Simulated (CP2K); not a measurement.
# GaCNCl2 (SMILES N#[C][Ga]([Cl])[Cl]): B3LYP/6-31G(d) (spherical functions)

Aim: the energy change on altering one bond length of GaCNCl2 at B3LYP/6-31G* (spherical functions), from 2 runs. 

Program for the calculation: CP2K 2026.2.

6 further runs of the same task are left out: 6 that didn't finish. Runs told in other sessions of the task aren't counted.

## (1) The molecule

GaCNCl2 has 5 atoms, charge 0, and is taken as a singlet. SMILES: `N#[C][Ga]([Cl])[Cl]`. Geometry: relaxed at PBE0-D4/def2-TZVP.

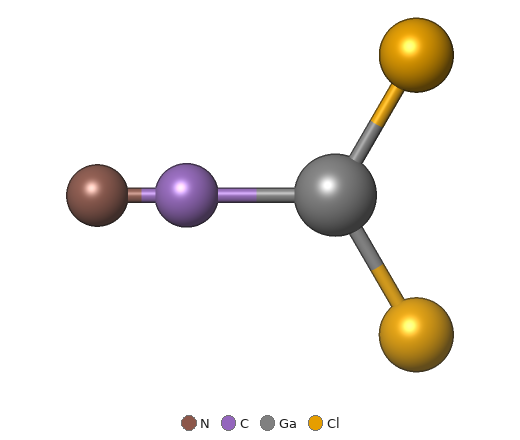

The structure, seen from a chosen angle (nitrogen brown, carbon purple, gallium grey, chlorine amber).

## (2) A single-point energy at B3LYP/6-31G(d) (spherical functions)

Contents of molecule.inp:

```
&GLOBAL
  PROJECT_NAME molecule
  RUN_TYPE ENERGY
  PRINT_LEVEL MEDIUM
&END
&FORCE_EVAL
  METHOD QS
  &DFT
    BASIS_SET_FILE_NAME ./6_31gs.basis
    POTENTIAL_FILE_NAME POTENTIAL
    CHARGE 0
    MULTIPLICITY 1
    # Quickstep
    &QS
      METHOD GAPW
      EPS_DEFAULT 1.0E-10
    &END
    &MGRID
      CUTOFF 280
      REL_CUTOFF 50
      NGRIDS 4
    &END
    &POISSON
      PERIODIC NONE
      POISSON_SOLVER MULTIPOLE
    &END
    # self-consistent field
    &SCF
      SCF_GUESS ATOMIC
      EPS_SCF 1.0E-06
      MAX_SCF 30
      &OT ON
        MINIMIZER DIIS
        PRECONDITIONER FULL_ALL
      &END
      &OUTER_SCF
        EPS_SCF 1.0E-06
        MAX_SCF 5
      &END
    &END
    &XC
      &XC_FUNCTIONAL
        &HYB_GGA_XC_B3LYP
        &END
      &END
      &HF
        FRACTION 0.2
        &SCREENING
          EPS_SCHWARZ 1.0E-10
          SCREEN_ON_INITIAL_P F
        &END
        &INTERACTION_POTENTIAL
          POTENTIAL_TYPE COULOMB
        &END
        &MEMORY
          MAX_MEMORY 1050
        &END
      &END
    &END
    # extra output
    &PRINT
      &MOMENTS
        PERIODIC F
        REFERENCE COM
        MAX_MOMENT 1
      &END
      &MO_CUBES
        NLUMO 5
        NHOMO -1
        WRITE_CUBE F
      &END
      &LOWDIN ON
      &END
      &HIRSHFELD OFF
      &END
      &MO_MOLDEN ON
        NDIGITS 8
        NLUMO 5
      &END
    &END
  &END
  # atoms, cell and kinds
  &SUBSYS
    # box in angstrom
    &CELL
      ABC [angstrom] 9.6 10.5 10.6
      PERIODIC NONE
    &END
    &COORD
      N      0.909600    -1.318100     1.914000
      C      0.493500    -0.715000     1.025200
      Ga    -0.199400     0.288700    -0.455700
      Cl    -1.735500    -0.526200    -1.643200
      Cl     0.581700     2.197000    -0.881800
    &END
    &TOPOLOGY
      &CENTER_COORDINATES
      &END
    &END
    &KIND N
      BASIS_SET 6-31Gs
      POTENTIAL ALL
      LEBEDEV_GRID 194
      RADIAL_GRID 100
    &END
    &KIND C
      BASIS_SET 6-31Gs
      POTENTIAL ALL
      LEBEDEV_GRID 194
      RADIAL_GRID 100
    &END
    &KIND Ga
      BASIS_SET 6-31Gs
      POTENTIAL ALL
      LEBEDEV_GRID 194
      RADIAL_GRID 100
    &END
    &KIND Cl
      BASIS_SET 6-31Gs
      POTENTIAL ALL
      LEBEDEV_GRID 194
      RADIAL_GRID 100
    &END
  &END
&END
```

The run is started by

```console
$ OMP_NUM_THREADS=1 cp2k.psmp -i molecule.inp > molecule.out 2>&1
```

The program printed:

```text
CP2K| version string:                                       CP2K version 2026.2
[...]
 GLOBAL| Method name                                                        CP2K
[...]
 GLOBAL| Run type                                                         ENERGY
[...]
 DFT| Spin restricted Kohn-Sham (RKS) calculation                            RKS
 DFT| Multiplicity                                                             1
[...]
 DFT| Charge                                                                   0
[...]
 FUNCTIONAL| HYB_GGA_XC_B3LYP:
[...]
 QS| Method:                                                                GAPW
[...]
 QS| Density cutoff [a.u.]:                                                140.0
[...]
 QS| Relative density cutoff [a.u.]:                                        25.0
[...]
                             - Atoms:                                          5
[...]
                             - Spherical basis functions:                     96
[...]
 Number of electrons:                                                         78
[...]
     1 OT DIIS     0.15E+00   13.0     0.47796878     -2850.9023772657 -2.85E+03
[...]
     9 OT DIIS     0.15E+00    1.8     0.00000028     -2937.9592622949 -4.77E-09
  *** SCF run converged in     9 steps ***
[...]
  Overlap energy of the core charge distribution:               0.00003021610819
  Self energy of the core charge distribution:              -1027.84839022646429
  Core Hamiltonian energy:                                  -2032.94321861562139
  Hartree energy:                                             148.66369888484570
  Exchange-correlation energy:                                -19.37252838294298
  Hartree-Fock Exchange energy:                               -28.06782978164021
[...]
 WARNING : did not converge in ot_eigensolver
 number of iterations          299  exceeded maximum
 current gradient / target gradient   3.9586337938743503E-004  /    1.0000000000000001E-005
[...]
                     Mulliken Population Analysis
 #  Atom  Element  Kind  Atomic population                           Net charge
       1     N        1          7.206725                             -0.206725
       2     C        2          5.691753                              0.308247
       3     Ga       3         31.037672                             -0.037672
       4     Cl       4         17.032378                             -0.032378
       5     Cl       4         17.031471                             -0.031471
 # Total charge                             78.000000                 -0.000000
[...]
  Dipole moment [Debye]
    X= -0.6259031E+00 Y=  0.9175680E+00 Z= -0.1354107E+01  Total=      1.7513683
[...]
 WARNING : did not converge in ot_eigensolver
 number of iterations          299  exceeded maximum
 current gradient / target gradient   3.9586326589904772E-004  /    1.0000000000000001E-005
[...]
 HOMO - LUMO gap [eV] :    6.654817
 ENERGY| Total FORCE_EVAL ( QS ) energy [hartree]          -2937.959262294882592
[...]
```

Run time: 87 s. Hardware: 1 thread of Arm Neoverse V1, shared host; peak memory 0.62 GiB.

## (3) The distorted shape

Contents of qs.inp:

```
&GLOBAL
  PROJECT_NAME qs
  RUN_TYPE ENERGY
  PRINT_LEVEL MEDIUM
&END

&FORCE_EVAL
  METHOD QS
  &DFT
    BASIS_SET_FILE_NAME ./6_31gs.basis
    POTENTIAL_FILE_NAME POTENTIAL
    ! Quickstep
    &QS
      METHOD GAPW
      EPS_DEFAULT 1.0E-10
    &END
    ! real-space grids
    &MGRID
      CUTOFF 280
      REL_CUTOFF 50
      NGRIDS 4
    &END
    &POISSON
      PERIODIC NONE
      POISSON_SOLVER MULTIPOLE
    &END
    ! SCF settings
    &SCF
      SCF_GUESS ATOMIC
      EPS_SCF 1.0E-07
      MAX_SCF 80
      ADDED_MOS 3
      &DIAGONALIZATION
        ALGORITHM STANDARD
      &END
      &MIXING
        METHOD DIRECT_P_MIXING
        ALPHA 0.4
      &END
    &END
    ! functional
    &XC
      &XC_FUNCTIONAL
        &HYB_GGA_XC_B3LYP
        &END
      &END
      ! exact exchange
      &HF
        FRACTION 0.2
        &SCREENING
          EPS_SCHWARZ 1.0E-10
        &END
        &MEMORY
          MAX_MEMORY 1050
        &END
      &END
    &END
    ! extra output
    &PRINT
      &MOMENTS
        PERIODIC F
        REFERENCE COM
        MAX_MOMENT 1
      &END
      &MO ON
        ENERGIES T
        OCCUPATION_NUMBERS T
        NDIGITS 6
        &EACH
          QS_SCF 0
        &END
        ADD_LAST NUMERIC
      &END
      &LOWDIN ON
      &END
      &HIRSHFELD OFF
      &END
    &END
  &END
  ! atoms, cell and kinds
  &SUBSYS
    &CELL
      ABC 9.9 10.8 11
      PERIODIC NONE
    &END
    &COORD
      UNIT bohr
      N      2.1116896    -3.0598313     4.4564372
      C      1.3253745    -1.9201375     2.7768486
      Ga    -0.3768114     0.5455639    -0.8611482
      Cl    -3.2796197    -0.9943739    -3.1051980
      Cl     1.0992537     4.1517283    -1.6663605
    &END
    &TOPOLOGY
      &CENTER_COORDINATES
      &END
    &END
    &KIND N
      BASIS_SET 6-31Gs
      POTENTIAL ALL
      LEBEDEV_GRID 194
      RADIAL_GRID 100
    &END
    &KIND C
      BASIS_SET 6-31Gs
      POTENTIAL ALL
      LEBEDEV_GRID 194
      RADIAL_GRID 100
    &END
    &KIND Ga
      BASIS_SET 6-31Gs
      POTENTIAL ALL
      LEBEDEV_GRID 194
      RADIAL_GRID 100
    &END
    &KIND Cl
      BASIS_SET 6-31Gs
      POTENTIAL ALL
      LEBEDEV_GRID 194
      RADIAL_GRID 100
    &END
  &END
&END
```

The run is started by

```console
$ OMP_NUM_THREADS=1 cp2k.psmp -i qs.inp -o qs.out
```

The program printed:

```text
CP2K| version string:                                       CP2K version 2026.2
[...]
 GLOBAL| Method name                                                        CP2K
[...]
 GLOBAL| Run type                                                         ENERGY
[...]
 DFT| Spin restricted Kohn-Sham (RKS) calculation                            RKS
 DFT| Multiplicity                                                             1
[...]
 DFT| Charge                                                                   0
[...]
 FUNCTIONAL| HYB_GGA_XC_B3LYP:
[...]
 QS| Method:                                                                GAPW
[...]
 QS| Density cutoff [a.u.]:                                                140.0
[...]
 QS| Relative density cutoff [a.u.]:                                        25.0
[...]
                             - Atoms:                                          5
[...]
                             - Spherical basis functions:                     96
[...]
 Number of electrons:                                                         78
[...]
     1 P_Mix/Diag. 0.40E+00   12.8     1.05397730     -2938.3745424289 -2.94E+03
[...]
    19 DIIS/Diag.  0.50E-07    2.1     0.00000003     -2937.9103764634  9.09E-13
  *** SCF run converged in    19 steps ***
[...]
  Overlap energy of the core charge distribution:               0.00003013064737
  Self energy of the core charge distribution:              -1027.84839022646429
  Core Hamiltonian energy:                                  -2033.13997720166708
  Hartree energy:                                             148.86424414668855
  Exchange-correlation energy:                                -19.30761383089177
  Hartree-Fock Exchange energy:                               -28.04717522167502
[...]
                     Mulliken Population Analysis
 #  Atom  Element  Kind  Atomic population                           Net charge
       1     N        1          7.263480                             -0.263480
       2     C        2          5.992334                              0.007666
       3     Ga       3         30.753481                              0.246519
       4     Cl       4         16.995718                              0.004282
       5     Cl       4         16.994988                              0.005012
 # Total charge                             78.000000                 -0.000000
[...]
  Dipole moment [Debye]
    X= -0.1475653E+01 Y=  0.2145541E+01 Z= -0.3165881E+01  Total=      4.0992317
 ENERGY| Total FORCE_EVAL ( QS ) energy [hartree]          -2937.910376463360990
[...]
```

Wall time 51 s (1 thread of Arm Neoverse V1, shared host); peak memory 0.72 GiB.

## (4) What came out

At B3LYP/6-31G* (spherical functions):

| quantity | value |
| --- | --- |
| first shape: total energy | -2937.95926 Eh |
| first shape: dipole moment | 1.75 D |
| first shape: HOMO energy | -9.43 eV |
| first shape: LUMO energy | -2.77 eV |
| first shape: HOMO–LUMO gap | 6.65 eV |
| distorted shape: total energy | -2937.91038 Eh |
| distorted shape: dipole moment | 4.10 D |
| distorted shape: HOMO energy | -9.04 eV |
| distorted shape: LUMO energy | -3.84 eV |
| distorted shape: HOMO–LUMO gap | 5.20 eV |
| energy change with the C2–Ga3 bond stretched from 1.918 to 2.494 Å | 1.330 eV |

With the C2–Ga3 bond stretched from 1.918 to 2.494 Å the energy rises by 1.33 eV (128 kJ/mol). The first shape isn't relaxed at this level, so the change isn't measured from a minimum.
